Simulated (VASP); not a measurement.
# Zr: surface energy and work function by face, part 2 of 5

Which face of Zr is cheapest, and which holds its electrons hardest?

VASP 6.6.1; r2SCAN; plane waves and PAW (Zr_sv).

So far. Step 3 (The bulk reference, job self-consistent run, k-mesh …): The run ends at a pressure of -0.62 GPa.

## Step 4: Surface relaxation, 8 atoms, face Zr(0001)

System of this step: Zr(0001). The cell holds 8 atoms: 8 Zr. Cell: a = 3.246 Å, b = 3.246 Å, c = 33.025 Å, α = 90.0°, β = 90.0°, γ = 60.0°. It derives from Zr. 8 layers of hcp Zr, cut at this functional's lattice. Vacuum lies along c.

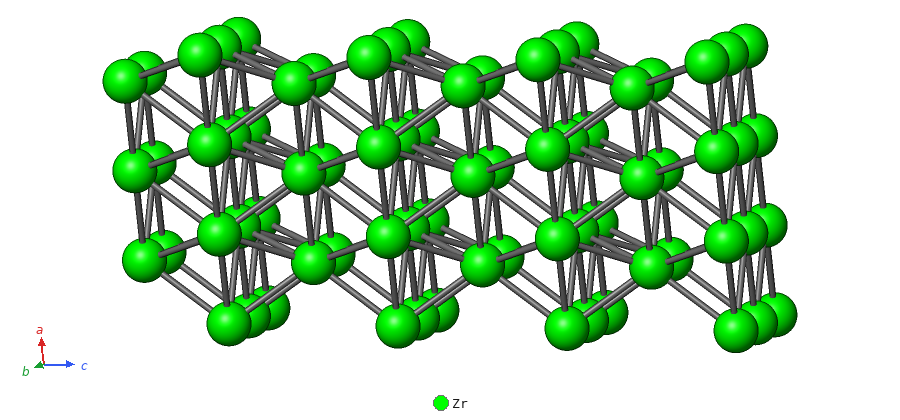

The cell of this step (zirconium green). 3×2×1 cells are drawn. Some periodic images of atoms are drawn too.

All atoms relax at the fixed cell.

Input file INCAR:

```
SYSTEM = Zr
PREC = Normal
ENCUT = 320
EDIFF = 1E-05
NELM = 120
ISMEAR = 1
SIGMA = 0.15
LREAL = .FALSE.
ALGO = Normal
METAGGA = R2SCAN
LASPH = .TRUE.
NBANDS = 59
LORBIT = 11
LWAVE = .FALSE.
LCHARG = .FALSE.
KPAR = 4
IBRION = 2
NSW = 40
ISIF = 2
EDIFFG = -0.03
POTIM = 0.4
MAXMIX = 40
```

Input file POSCAR:

```
Zr
1.0
    3.2455109009      0.0000000000      0.0000000000
    1.6227554504      2.8106948884      0.0000000000
    0.0000000000      0.0000000000     33.0245487611
Zr
8
Direct
    0.6666666700      0.6666666700      0.2271037800
    0.0000000000      0.0000000000      0.3050741300
    0.6666666700      0.6666666700      0.3830444800
    0.0000000000      0.0000000000      0.4610148300
    0.6666666700      0.6666666700      0.5389851700
    0.0000000000      0.0000000000      0.6169555200
    0.6666666700      0.6666666700      0.6949258700
    0.0000000000      0.0000000000      0.7728962200
```

Input file KPOINTS:

```
Automatic mesh
0
Gamma
12 12 1
0 0 0
```

PAW data sets: Zr_sv (PBE family, release 64).

Launch:

```sh
$ mpirun -np 4 vasp_std
```

The program printed:

```text
[banner, memory and clock lines left out]
running    4 mpi-ranks, on    1 nodes
 distrk:  each k-point on    1 cores,    4 groups
 distr:  one band on    1 cores,    1 groups

 POSCAR found type information on POSCAR Zr
 POSCAR found :  1 types and       8 ions
 [... a notice as in an earlier step ...]

 LDA part: xc-table for (None), standard interpolation
 POSCAR, INCAR and KPOINTS ok, starting setup
 FFT: planning ... GRIDC
 FFT: planning ... GRID_SOFT
 FFT: planning ... GRID
 WAVECAR not read
 entering main loop
       N       E                     dE             d eps       ncg     rms          rms(c)
DAV:   1     0.611314246225E+03    0.61131E+03   -0.42959E+04  2778   0.111E+03
DAV:   2    -0.133058303813E+03   -0.74437E+03   -0.72390E+03  2486   0.388E+02
DAV:   3    -0.215415326097E+03   -0.82357E+02   -0.79909E+02  3564   0.751E+01
DAV:   4    -0.233177419190E+03   -0.17762E+02   -0.17587E+02  3868   0.347E+01
DAV:   5    -0.235841003037E+03   -0.26636E+01   -0.26591E+01  3308   0.105E+01    0.351E+01
DAV:   6    -0.241285912042E+03   -0.54449E+01   -0.35488E+02  3308   0.560E+01    0.284E+01
DAV:   7    -0.271783828167E+03   -0.30498E+02   -0.19594E+03  3239   0.441E+01    0.280E+01
DAV:   8    -0.187186681851E+03    0.84597E+02   -0.14891E+02  3123   0.310E+01    0.141E+01
DAV:   9    -0.181770230966E+03    0.54165E+01   -0.57835E+01  3212   0.153E+01    0.871E+00
DAV:  10    -0.179469641930E+03    0.23006E+01   -0.15770E+01  3044   0.928E+00    0.467E+00
DAV:  11    -0.180008304673E+03   -0.53866E+00   -0.44736E+00  3004   0.590E+00    0.344E+00
DAV:  12    -0.180559627138E+03   -0.55132E+00   -0.13867E+00  3006   0.421E+00    0.382E+00
DAV:  13    -0.179825953736E+03    0.73367E+00   -0.19047E+00  2932   0.358E+00    0.170E+00
DAV:  14    -0.179914401356E+03   -0.88448E-01   -0.27747E-01  2646   0.226E+00    0.916E-01
DAV:  15    -0.179915839947E+03   -0.14386E-02   -0.15502E-01  3105   0.119E+00    0.605E-01
DAV:  16    -0.179934010099E+03   -0.18170E-01   -0.48854E-02  2972   0.888E-01    0.574E-01
DAV:  17    -0.179919273720E+03    0.14736E-01   -0.77712E-02  3046   0.753E-01    0.245E-01
DAV:  18    -0.179919203701E+03    0.70019E-04   -0.10599E-02  2876   0.311E-01    0.127E-01
DAV:  19    -0.179919156323E+03    0.47378E-04   -0.17927E-03  2980   0.168E-01    0.525E-02
DAV:  20    -0.179919388365E+03   -0.23204E-03   -0.12248E-03  2897   0.854E-02    0.516E-02
DAV:  21    -0.179919420945E+03   -0.32579E-04   -0.62239E-04  2820   0.862E-02    0.178E-02
DAV:  22    -0.179919537927E+03   -0.11698E-03   -0.16623E-04  2532   0.453E-02    0.188E-02
DAV:  23    -0.179919616771E+03   -0.78845E-04   -0.77015E-05  2284   0.357E-02    0.111E-02
DAV:  24    -0.179919656218E+03   -0.39447E-04   -0.13162E-05  1652   0.195E-02    0.731E-03
DAV:  25    -0.179919687296E+03   -0.31078E-04   -0.15111E-05  1676   0.202E-02    0.388E-03
DAV:  26    -0.179919724956E+03   -0.37660E-04   -0.88369E-06  1526   0.159E-02    0.175E-03
DAV:  27    -0.179919751950E+03   -0.26993E-04   -0.10607E-05  1499   0.178E-02    0.335E-03
DAV:  28    -0.179919759979E+03   -0.80294E-05   -0.37409E-06  1395   0.129E-02
   1 F= -.17991976E+03 E0= -.17991993E+03  d E =-.179920E+03
 curvature:   0.00 expect dE= 0.000E+00 dE for cont linesearch  0.000E+00
 trial: gam= 0.00000 g(F)=  0.553E-01 g(S)=  0.000E+00 ort = 0.000E+00 (trialstep = 0.100E+01)
 search vector abs. value=  0.553E-01
 bond charge predicted
       N       E                     dE             d eps       ncg     rms          rms(c)
DAV:   1    -0.179858211608E+03    0.61540E-01   -0.11888E+01  2242   0.182E+01    0.439E-01
DAV:   2    -0.179968889249E+03   -0.11068E+00   -0.30815E-01  2529   0.277E+00    0.362E-01
DAV:   3    -0.179968475840E+03    0.41341E-03   -0.18066E-02  3508   0.507E-01    0.205E-01
DAV:   4    -0.179968314142E+03    0.16170E-03   -0.40807E-03  2928   0.331E-01    0.104E-01
DAV:   5    -0.179968387345E+03   -0.73204E-04   -0.11058E-03  3284   0.144E-01    0.672E-02
DAV:   6    -0.179968559325E+03   -0.17198E-03   -0.21655E-04  2700   0.788E-02    0.437E-02
DAV:   7    -0.179968630829E+03   -0.71503E-04   -0.18558E-04  2676   0.671E-02    0.904E-03
DAV:   8    -0.179968678585E+03   -0.47756E-04   -0.52737E-05  2436   0.407E-02    0.807E-03
DAV:   9    -0.179968696876E+03   -0.18292E-04   -0.14829E-05  1667   0.244E-02    0.394E-03
DAV:  10    -0.179968696035E+03    0.84174E-06   -0.10075E-05  1467   0.194E-02
   2 F= -.17996870E+03 E0= -.17996893E+03  d E =-.489361E-01
[...]
3 F= -.18002077E+03 E0= -.18002075E+03  d E =-.101011E+00
[...]
4 F= -.18002163E+03 E0= -.18002155E+03  d E =-.856696E-03
 ZBRENT: can't locate minimum, use default step
 trial-energy change:   -0.000857  1 .order   -0.000843   -0.000963   -0.000723
 step:   5.8422(harm=  5.8686)  dis= 0.01470  next Energy=  -180.022706 (dE=-0.193E-02)
 bond charge predicted
       N       E                     dE             d eps       ncg     rms          rms(c)
DAV:   1    -0.179997586565E+03    0.24037E-01   -0.26545E+00  2248   0.886E+00    0.221E-01
DAV:   2    -0.180022306707E+03   -0.24720E-01   -0.72768E-02  2424   0.140E+00    0.291E-02
DAV:   3    -0.180022765236E+03   -0.45853E-03   -0.28408E-03  3532   0.195E-01    0.106E-02
DAV:   4    -0.180022774407E+03   -0.91709E-05   -0.66279E-05  2497   0.358E-02
   5 F= -.18002277E+03 E0= -.18002255E+03  d E =-.200298E-02
 curvature:  -2.97 expect dE=-0.979E-04 dE for cont linesearch -0.150E-05
 trial: gam= 0.01057 g(F)=  0.329E-04 g(S)=  0.000E+00 ort = 0.184E-04 (trialstep = 0.234E+01)
 search vector abs. value=  0.334E-04
 reached required accuracy - stopping structural energy minimisation
```

Elapsed: 4.2 min, on 4 MPI ranks of Intel Xeon Platinum 8488C (Sapphire Rapids), shared host; peak memory 0.99 GiB; 16 min of CPU time.

OUTCAR, selected parts (step 4):

```text
  LATTYP: Found a hexagonal cell.
 ALAT       =     3.2455109008
 C/A-ratio  =    10.1754545802

 Subroutine GETGRP returns: Found 12 space group operations
 (whereof  6 operations were pure point group operations)

The static configuration has the point symmetry C_3v.
 The point group associated with its full space group is D_3d.

 Found     19 irreducible k-points:

   k-points           NKPTS =     19   k-points in BZ     NKDIM =     19   number of bands    NBANDS=     59

   dimension x,y,z NGX =    14 NGY =   14 NGZ =  150
   dimension x,y,z NGXF=    28 NGYF=   28 NGZF=  300

   ENCUT  =  320.0 eV  23.52 Ry    4.85 a.u.   4.73  4.73 48.17*2*pi/ulx,y,z

   NELECT =      96.0000    total number of electrons

 E-fermi :   4.0686

 k-point     1 :       0.0000    0.0000    0.0000
  band No.  band energies     occupation
    ...
     38       0.5960      2.00000
     39       0.8329      2.00000
     40       0.8931      2.00000
     41       3.8386      2.05230
     42       3.8549      2.06166
     43       4.2657     -0.06874
     44       4.3224     -0.03776
     45       4.6312     -0.00000
     46       4.7199     -0.00000
     47       4.8590     -0.00000
    ...

 k-point     2 :       0.0833   -0.0000    0.0000
  band No.  band energies     occupation
    ...
     39       1.0210      2.00000
     40       1.0748      2.00000
     41       3.6857      2.00183
     42       3.7233      2.00535
     43       4.0724      0.95704
     44       4.1503      0.21279
     45       4.3604     -0.01901
     46       4.4868     -0.00058
     47       4.5852     -0.00001
     48       4.6764     -0.00000
    ...

  Total       -2.4002849     -2.4002849     -1.2012926      0.0000000     -0.0000000     -0.0000000
  in kB      -12.7655549    -12.7655549     -6.3888943      0.0000000     -0.0000000     -0.0000000
  external PRESSURE =     -10.6400014 kB  Pullay stress =       0.0000000 kB

  energy-cutoff  :      320.00
  volume of cell :      301.25
      direct lattice vectors                 reciprocal lattice vectors
     3.245510901  0.000000000  0.000000000     0.308117899 -0.177891952  0.000000000
     1.622755450  2.810694888  0.000000000     0.000000000  0.355783904  0.000000000
     0.000000000  0.000000000 33.024548761     0.000000000  0.000000000  0.030280505

 POSITION                                       TOTAL-FORCE (eV/Angst)
 -----------------------------------------------------------------------------------
      3.24551      1.87380      7.58166         0.000000     -0.000000      0.005567
      0.00000      0.00000      9.99848        -0.000000      0.000000      0.017699
      3.24551      1.87380     12.64448         0.000000      0.000000      0.008732
      3.24551      0.00000     15.23023        -0.000000      0.000000     -0.002522
      3.24551      1.87380     17.79432         0.000000     -0.000000      0.002522
      0.00000      0.00000     20.38007        -0.000000      0.000000     -0.008732
      3.24551      1.87380     23.02607         0.000000      0.000000     -0.017699
      0.00000      0.00000     25.44289         0.000000      0.000000     -0.005567
 -----------------------------------------------------------------------------------
    total drift:                               -0.000116     -0.000067     -0.000081

  FREE ENERGIE OF THE ION-ELECTRON SYSTEM (eV)
  ---------------------------------------------------
  free  energy   TOTEN  =      -180.0227744065 eV

  energy  without entropy=     -180.0221059416  energy(sigma->0) =     -180.02255158

 total charge
# of ion       s       p       d       tot
------------------------------------------
    1        2.235   5.936   1.598   9.770
    2        2.226   5.970   1.586   9.782
    3        2.221   5.965   1.564   9.750
    4        2.223   5.966   1.572   9.762
    5        2.223   5.966   1.572   9.762
    6        2.221   5.965   1.564   9.750
    7        2.226   5.970   1.586   9.782
    8        2.235   5.936   1.598   9.770
--------------------------------------------------
tot         17.811  47.675  12.641  78.127

[... 1 part as in an earlier step ...]

[... 7 further parts left out ...]
```

The run keeps the 12 symmetry operations of its start, so it cannot find a distortion of lower symmetry.

Step by step:

| step | energy less that of the first step (eV) | largest force (eV/Å) |
| --- | --- | --- |
| 1 | 0.0000 | 0.6428 |
| 2 | -0.0489 | 0.4780 |
| 3 | -0.1010 | 0.0661 |
| 4 | -0.1019 | 0.0481 |
| 5 | -0.1030 | 0.0177 |

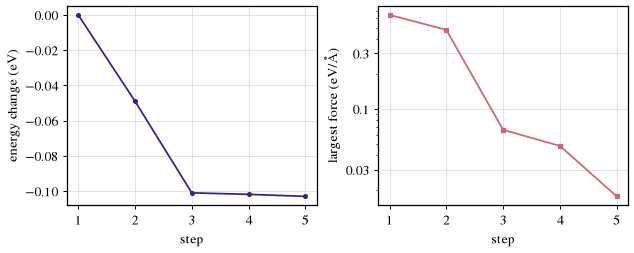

Energy and largest force along the relaxation.

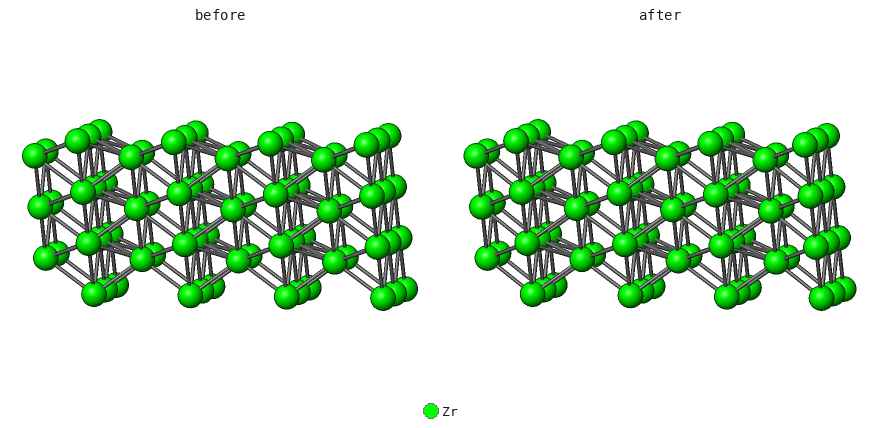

The structure before and after the relaxation, drawn at the same scale.

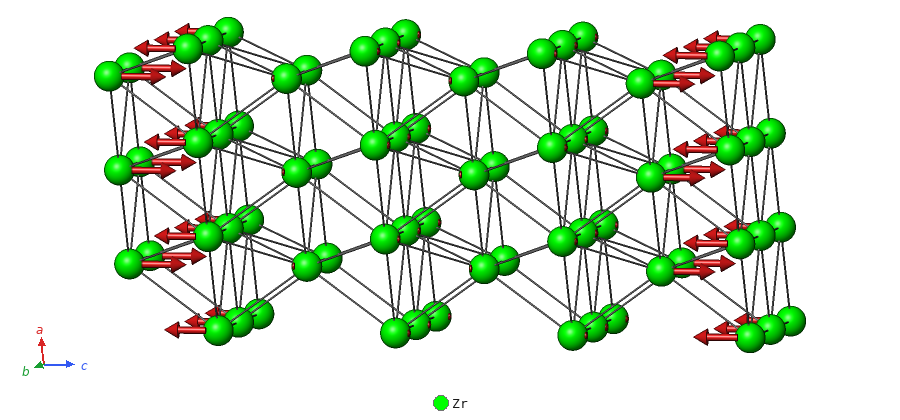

Displacements in the relaxation, exaggerated; the longest in the cell stands for 0.08 Å. 3×2×1 cells are drawn. Some periodic images of atoms are drawn too.

The atoms that moved most (Å):

| atom | dx | dy | dz | length |
| --- | --- | --- | --- | --- |
| Zr8 | 0.000 | 0.000 | -0.082 | 0.082 |
| Zr1 | 0.000 | 0.000 | 0.082 | 0.082 |
| Zr7 | 0.000 | 0.000 | 0.076 | 0.076 |
| Zr2 | 0.000 | 0.000 | -0.076 | 0.076 |
| Zr5 | 0.000 | 0.000 | -0.005 | 0.005 |
| Zr4 | 0.000 | 0.000 | 0.005 | 0.005 |
| Zr3 | 0.000 | 0.000 | -0.005 | 0.005 |
| Zr6 | 0.000 | 0.000 | 0.005 | 0.005 |

The relaxed structure:

```cif
data_structure
_symmetry_space_group_name_H-M 'P 1'
_symmetry_Int_Tables_number 1
_cell_length_a 3.2455
_cell_length_b 3.2455
_cell_length_c 33.0245
_cell_angle_alpha 90.000
_cell_angle_beta 90.000
_cell_angle_gamma 60.000
_cell_volume 301.25
loop_
_atom_site_label
_atom_site_type_symbol
_atom_site_fract_x
_atom_site_fract_y
_atom_site_fract_z
_atom_site_occupancy
Zr1 Zr 0.66667 0.66667 0.22958 1
Zr2 Zr 0.00000 0.00000 0.30276 1
Zr3 Zr 0.66667 0.66667 0.38288 1
Zr4 Zr 0.00000 0.00000 0.46118 1
Zr5 Zr 0.66667 0.66667 0.53882 1
Zr6 Zr 0.00000 0.00000 0.61712 1
Zr7 Zr 0.66667 0.66667 0.69724 1
Zr8 Zr 0.00000 0.00000 0.77042 1
```

This step gave:

```yaml
electronic_cycles: 57
electrons: 96
free_energy_toten: -180.0228 eV
energy_at_zero_smearing: -180.0226 eV
fermi_energy: 4.069 eV
```

The run ended after 5 ionic steps, 0.103 eV below its first step, once the forces on the free atoms met EDIFFG = -0.03.

(Part 2 of 5 ends here.)

[Lines on the potential files, build, host, timing and source positions are cut from VASP's logs without a mark.]

[Logs are printed without paths, hosts, clocks, repeated set-up lines and the standing remarks that a program may print on its own settings, such as how far it seeks lower states.]

[Hosts, paths, dates, database ids (printed as entryN), source tags and the programs' standing remarks are cut or masked in the printed files.]

[Runs that stopped without an error message from VASP are left out.]

[In band tables of VASP the shares of atoms and orbitals are scaled to a sum of 1 inside the atoms' spheres.]
